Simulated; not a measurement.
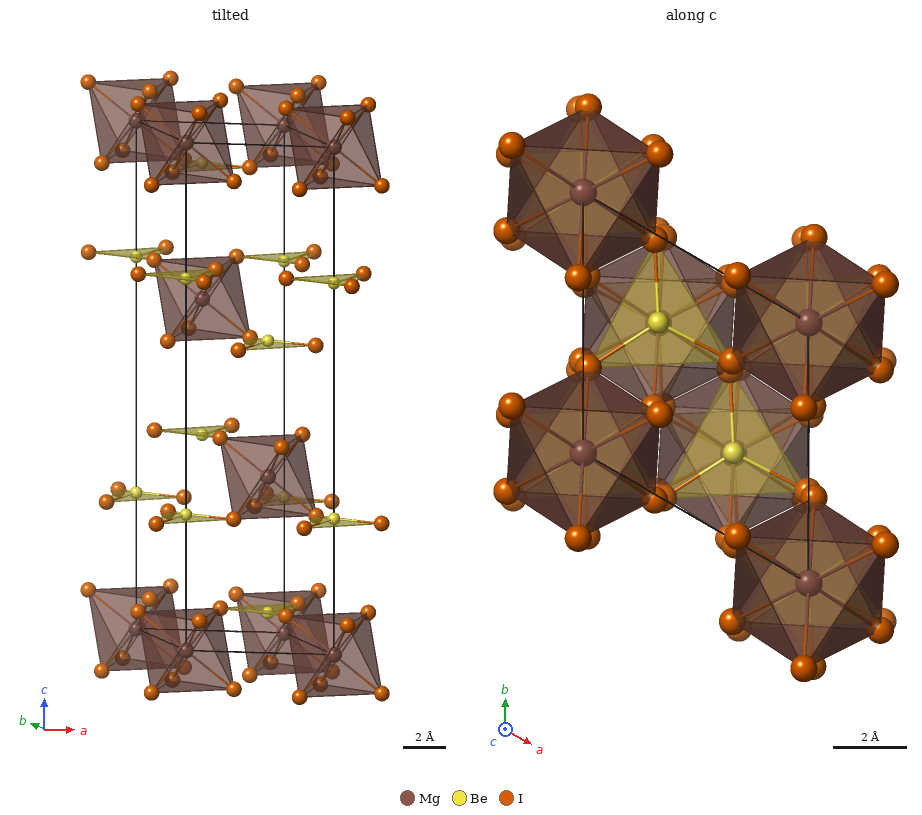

A polyhedral rendering, viewed slightly off an axis and along the c axis. The edges of the conventional unit cell are marked. Some neighbours outside the box are added.

MgBe$_{2}$I$_{6}$, space group R-3 (No. 148), a = 7.229 Å, b = 7.229 Å, c = 24.673 Å, α = 90.00°, β = 90.00°, γ = 120.00°. The starting point was a structure type filled with these elements by a generator (whether the compound takes this form wasn't checked). Earlier steps of the study, as a rule a relaxation of our own, may have changed the cell and positions, so they can lie some per cent off the listed ones. It went into a calculation with the program.

This one geometry was computed with an electronic-structure code (DFT, plane waves, PAW) at three levels of theory: PBE, r2SCAN and LDA.

**Which level gives the highest pressure at this volume, and what does that say about its equilibrium volume?**

Highest: PBE (0.0 GPa) and r2SCAN (-0.4 GPa), which points to the largest equilibrium volume. Lowest, with the smallest volume: LDA (-1.8 GPa). Levels within 0.5 GPa of each other can't be told apart.

**How does the band gap change with the level of theory?**

LDA: a gap of 3.16 eV, indirect; PBE: a gap of 3.30 eV, indirect; r2SCAN: a gap of 3.88 eV, indirect.

**Collect the results in a table.**

| level | cutoff (eV) | k-mesh of the run's cell | gap (eV) | pressure (GPa) |
| --- | --- | --- | --- | --- |
| PBE | 420 | 6×6×6 | 3.30 | 0.0 |
| r2SCAN | 500 | 6×6×6 | 3.88 | -0.4 |
| LDA | 420 | 6×6×6 | 3.16 | -1.8 |

Gaps are taken on the k-mesh, the band path or extra points of each run.

Wall time of the runs with 9 atoms in the input: LDA single point, 2 min; PBE single point, 2 min; r2SCAN single point, 3.2 min. They ran on 4 threads of Arm Neoverse V2. Launch command: `dft run input.yaml --threads 4 --pin off --max-ram 8192MiB --backend cpu --events-out ev --progress --plain --runs-dir out`. Each time covers all that its run computed. The hosts were shared with other jobs. The program was a development build.
